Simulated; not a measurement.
## C: single-point calculation

System: C (P6/mmm, 1 atom in the cell).
Method: DFT r2SCAN, scalar-relativistic, plane waves, PAW, no spin polarisation.

The structure was built on a prototype by a generator; it need not be a known phase. It belongs to a series of runs on one base structure; here: simple hexagonal type (P6/mmm, No. 191). Figures and captions count atoms from 1; the log counts them from 0 in places.

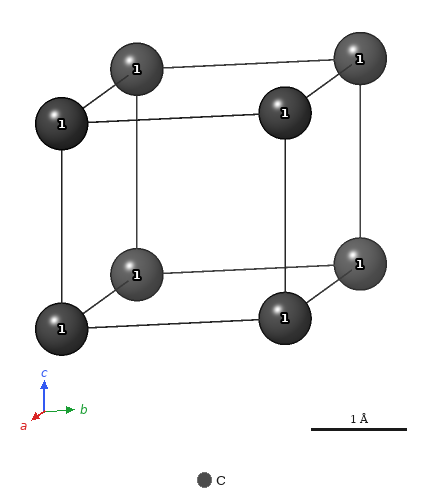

**Figure 1.** The input geometry (ball-and-stick view of the cell of the calculation, seen slightly off an axis; atoms are numbered from 1 in the order of the input).

**Results in brief**

```json
{"quantity": "outcome", "value": "converged"}
{"quantity": "space group (tolerance 0.01 Å)", "value": "P6/mmm (191)"}
{"quantity": "electrons treated", "value": "4"}
{"quantity": "free energy", "value": "−246.7979 eV"}
{"quantity": "Fermi energy", "value": "4.380 eV"}
{"quantity": "gap on the k-point mesh", "value": "none (metallic)"}
{"quantity": "pressure", "value": "−41.77 GPa"}
{"quantity": "largest force (length of the vector)", "value": "under 0.001 eV/Å"}
{"quantity": "hardware", "value": "1 thread of an Arm (aarch64) CPU, shared host"}
{"quantity": "wall time", "value": "1 s"}
{"quantity": "peak memory", "value": "0.26 GiB"}
```

**Remarks**

The cell is under a tension of 42 GPa at this level, so it is not at its equilibrium volume.

**The input**
```yaml
crystal:
  lattice:
    - [2.3928760052, 0.0, 0.0]
    - [-1.1964380026, 2.0722914086, 0.0]
    - [0.0, 0.0, 2.2358435174]
  atoms:
    - { symbol: C, position: [0.0, 0.0, 0.0] }
basis:
  ecutwfc: 500
kpoints:
  mp_grid: { grid: [9, 9, 8] }
hamiltonian:
  xc: r2scan
scf:
  occupations: { method: gaussian, width: 0.1 }
  lower_state_search: "off"
output:
  forces: true
  stress: true
  eigenvalues: true
```

**What the program printed**
```
Engine: dft, aarch64-unknown-linux-gnu
Pseudopotentials: kind: paw
Pseudopotential: C, paw, valence charge 4, recommended cutoff 500 eV (meta_gga), C.paw
Functional definition: r2SCAN
  parameter k0 = 0.174
  parameter k1 = 0.065
  parameter a1 = 4.9479
  exchange = r2scan_x(k0 = k0, k1 = k1, a1 = a1)
  correlation = r2scan_c
Crystal: 1 atoms, lattice volume = 11.087 Å³
Basis set: ecut = 500 eV, 279 PW (Γ), exchange–correlation on 72×72×72 points (64 copies of the dense FFT grid, shifted against one another)
Bands: 6, of which v1, the nominal top of the filled ones, is band 2 counted from 1 (1 counted from 0)
Symmetry: 24 space group operations
Space group: P6/mmm (ITA 191), of the structure as read, at distance tolerance 2.2e-5 Å
k-points: 60 of 648
Non-local potential: C, projectors of the file, l = 0: 2, l = 1: 2, l = 2: 1
PAW form: soft (Blöchl's): semilocal exchange-correlation on the pseudo side does not see the compensation charge
PAW frozen core: C, regenerated for the run's functional (the file was generated under x = pbe(κ = 0.804, μ = 0.2195149727645171), c = pbe(β = 0.06672455060314922))
PAW one-centre angular grid: C, 302 points (default); XC on 239 of its mesh's 2573 points in the sphere
Initial density: superposition of atomic densities (neutral atoms: chi_scale 0, normalization atom), corrected by the library's trained network
Initial wavefunctions: pseudopotential atomic-orbital guess
Functional: x = r2scan, c = r2scan; τ floored in thin density (d = 2e-4 eV/Å³)
SCF iter   1: F=-246.797416 eV  HF=-246.793699 eV  |F-HF|=3.72e-3  |Δ(HF+E_count)|=         —  Δρ=8.03e-3  dr2=3.38e-3  dr2_τ=4.00e-3  ethr=1.77e-3  ⟨swp⟩=5.2  Hψ=2825  notcnv=0
preconditioner: auto → none  [metal: Δε(μ)=0.079 eV  Ē_g=17.347 eV  σ=0.100 eV  W_gap=0.40  n_scr=0 (ndim 8)  ℏωp=22.3 eV  f_vac=0.000  D(μ)=0.55/eV (n_scr^D=2)]
SCF iter   2: F=-246.797824 eV  HF=-246.797919 eV  |F-HF|=9.54e-5  |Δ(HF+E_count)|=   4.22e-3  Δρ=3.33e-3  dr2=4.96e-4  dr2_τ=1.79e-5  ethr=8.46e-5  ⟨swp⟩=2.8  Hψ=1144  notcnv=0  defer=10
SCF iter   3: F=-246.797879 eV  HF=-246.797874 eV  |F-HF|=5.00e-6  |Δ(HF+E_count)|=   4.50e-5  Δρ=4.08e-4  dr2=6.08e-6  dr2_τ=4.92e-7  ethr=1.24e-5  ⟨swp⟩=1.7  Hψ=432  notcnv=0  defer=10
SCF iter   4: F=-246.797880 eV  HF=-246.797879 eV  |F-HF|=1.47e-7  |Δ(HF+E_count)|=   5.30e-6  Δρ=5.06e-5  dr2=1.54e-7  dr2_τ=9.12e-9  ethr=1.52e-7  ⟨swp⟩=2.0  Hψ=469  notcnv=0  defer=10
iter 5 did not close the SCF: its close was put off for the readings that it lacked (scf_convergence_deferred on its scf_iter line)
SCF iter   5: F=-246.797880 eV  HF=-246.797880 eV  |F-HF|=1.85e-9  |Δ(HF+E_count)|=   1.62e-7  Δρ=4.61e-6  dr2=1.98e-9  dr2_τ=1.39e-10  ethr=3.84e-9  ⟨swp⟩=2.4  Hψ=473  notcnv=0  defer=10
SCF iter   6: F=-246.797880 eV  HF=-246.797880 eV  |F-HF|=5.74e-11  |Δ(HF+E_count)|=   2.35e-9  Δρ=6.41e-7  dr2=2.68e-11  dr2_τ=2.48e-12  ethr=4.95e-11  ⟨swp⟩=1.6  Hψ=1123  notcnv=0
SCF 1 converged in 6 iterations: F = -246.797880 eV  dr2 = 2.68e-11
  greatest PAW one-centre occupation: 0.748 electrons in one spin orbital (limit 2), on the C atom at site 0 (counted from 0), in its partial waves of l = 0
```

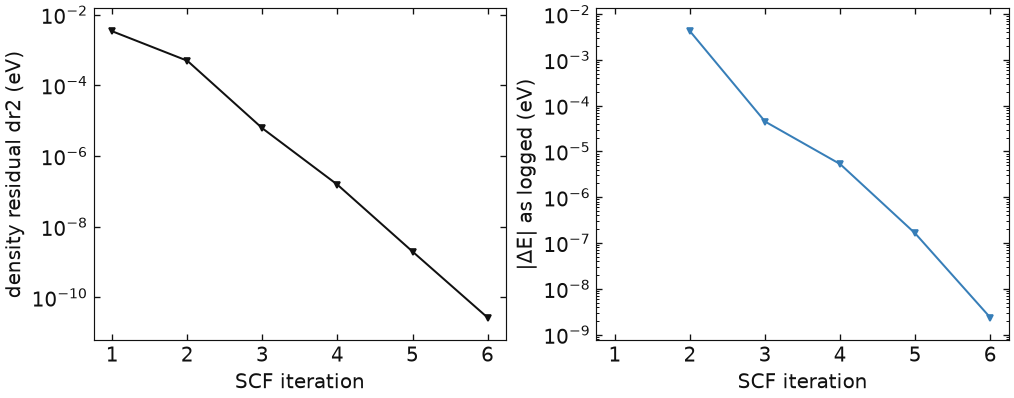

**Figure 2.** Convergence of the self-consistent field: density residual dr2 and size of the energy change against the SCF iteration. The residual falls at every step.

```
SCF converged after 6 iterations
Free energy (F): -246.797880 eV
Harris-Foulkes:  -246.797880 eV  (|F-HF|=5.74e-11)
Internal energy: -246.795117 eV  (E = F + TS)
E sigma→0 (E₀):  -246.796498 eV
Entropy (-TS):   -0.002762 eV (-2.762 meV/atom)
Fermi energy:    4.379851 eV
--- Per-component energies (eV) ---
  E_band       = -5.968775
  E_kinetic    = 70.603514
  E_local      = -67.082492  (includes V_loc(G=0)·N_el)
  E_nonlocal   = 27.499702
  E_hartree    = 10.849634
  E_xc         = -42.274866
  E_vxc        = -58.275510  (∫ρ·V_xc dr)
  E_paw        = -98.577966  (= ΣΔE_a)
  E_vpaw       = -3.717859  (= ΣTr[D̂ρ^β])
  E_aug_tail   = 0.000000  (compensation charges beyond the density's cutoff)
  E_vtau       = 3.304621  (kinetic-family band-sum trace: ∫τ·v_τ [+ j·A + Jᵃ·Aᵃ] dr)
  E_ewald      = -147.787870
  E_core_change = -0.024774  (= ΣΔE_core)
  E_smearing   = -0.002762  (= −TS)
  E_closure    = 0.000000  (closes the sum)
  Σ components = -246.797880   (vs F -246.797880, Δ=0.00e0)
--- Forces (eV/Å), atoms counted from 1 ---
  atom   1  C     -0.00000000     0.00000000     0.00000000
  max |Σ_I F_I| component: 5.14e-34 eV/Å
--- Stress (GPa, compression-positive) ---
      -36.877387       0.000000       0.000000
        0.000000     -36.877387       0.000000
        0.000000       0.000000     -51.560640
  P = ⅓ Tr σ = -41.7718 GPa (-417.718 kbar)
--- Band table (eV; the first three rows and the last of 60) ---
  k-point 0: bands = ["-10.5843", "9.8368", "10.1431", "10.1431", "23.9548", "26.0286"]
  k-point 1: bands = ["-10.1981", "7.9167", "10.3166", "10.3166", "24.7643", "27.3554"]
  k-point 2: bands = ["-9.0690", "4.1495", "10.7588", "10.7588", "25.3458", "30.3584"]
  k-point 59: bands = ["0.4155", "2.8986", "4.2223", "4.2223", "18.0441", "18.0441"]
```
